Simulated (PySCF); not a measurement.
Input file:

```
{"job": {"kind": "uv", "xc": "B3LYP", "basis": "def2-SVPD", "nstates": 8, "ntriplets": 3}, "charge": 0, "multiplicity": 1}
C      2.230397    -0.534220    -0.595037
N      1.011776    -0.629755    -0.331851
C      0.546914    -1.227819     0.879981
O     -0.564458    -0.559469     1.348524
Si    -1.294028     0.673884     0.549178
Si    -1.686373     0.231772    -1.680247
C     -0.171339     2.178624     0.669290
N      0.548480     3.070728     0.697931
H      3.030695    -0.899051     0.054442
H      2.515483    -0.069264    -1.526555
H      1.315720    -1.244323     1.672679
H      0.261463    -2.266881     0.649599
H     -2.347824     0.903426     1.537056
H     -1.645346    -1.205042    -1.978321
H     -3.028175     0.699343    -2.058053
H     -0.730986     0.886991    -2.577410
```

Run with:

```sh
OMP_NUM_THREADS=1 python probes_run.py task.json out
```

Geometry: GFN2-xTB.

These are results of B3LYP/def2-SVPD, SCF density, gas phase (PySCF 2.14.0), not measurements.

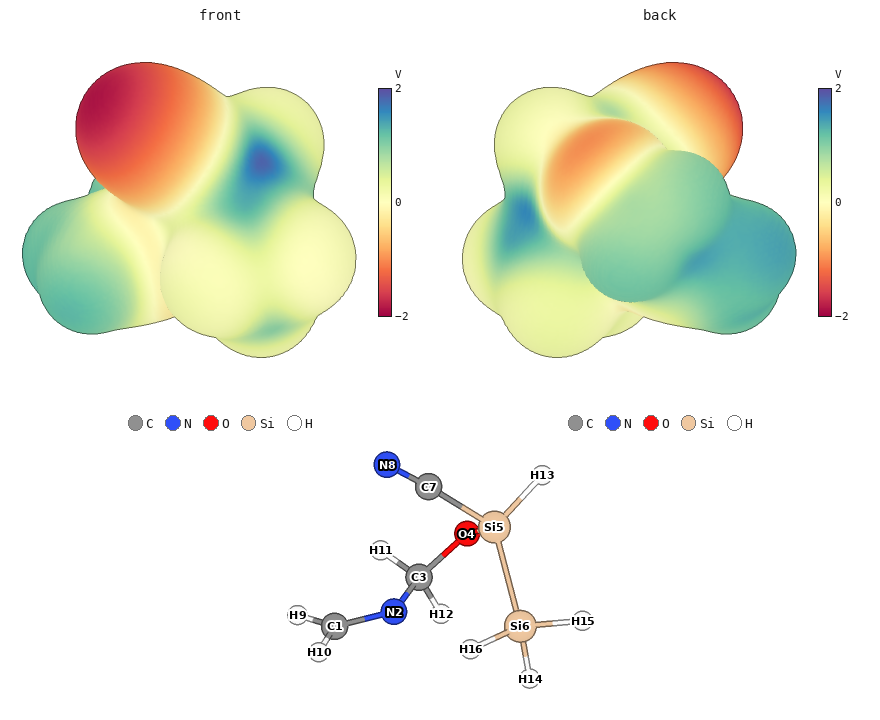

C3H8N2OSi2. The electrostatic potential painted on the density surface at 0.002 e/bohr³, seen from the front and from behind; the colour scale runs from red (negative) to blue (positive). The bare structure is drawn below in the same view.

> Where is the surface potential most negative and most positive?

The most negative region (about −1.8 V, or −42 kcal/mol for a unit charge) lies over N8, the most positive (about +1.6 V, or +37 kcal/mol for a unit charge) over Si5. N8 is a likely acceptor of a hydrogen bond.

> How polar is the molecule by this calculation?

Its dipole moment is 4.14 D.

The TDDFT B3LYP/def2-SVPD run behind this (16 atoms in its input) took 67 s (wall time) on one thread of Arm Neoverse V1, with a peak memory of 0.97 GiB. The host was shared with other jobs.
